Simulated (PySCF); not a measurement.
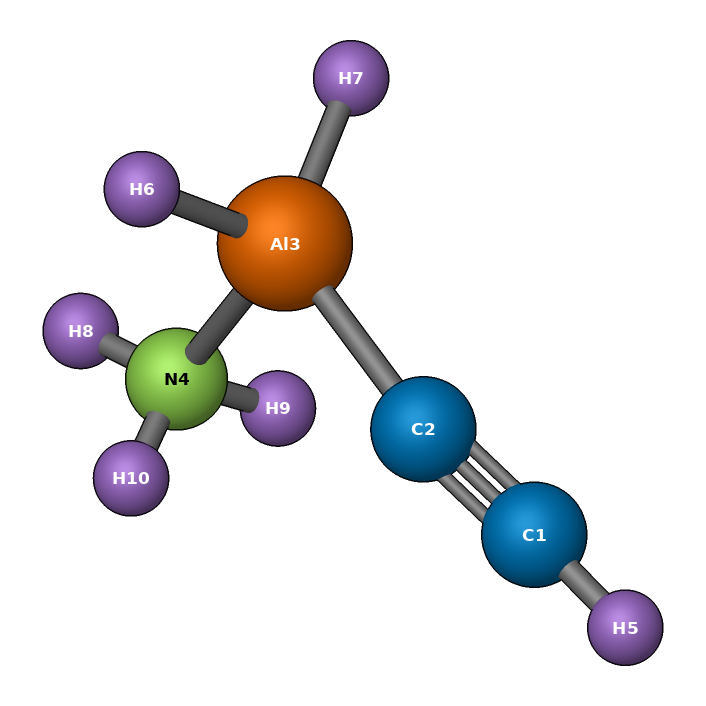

The questions are on isotropic NMR shieldings of the C atoms. Geometry: a frame of a GFN2-xTB molecular-dynamics simulation, not a minimum. Level of theory: GIAO PBE0/pcSseg-1 NMR shielding, non-relativistic, gas phase (PySCF 2.14.0).

Give the isotropic NMR shieldings of the C atoms atom by atom.

| atom | σ (ppm) |
| --- | --- |
| C1 | 80.1 |
| C2 | 84.3 |

The PBE0/pcSseg-1 NMR shielding run behind this (10 atoms in its input) took 16 s of wall time on one thread (processor not recorded).
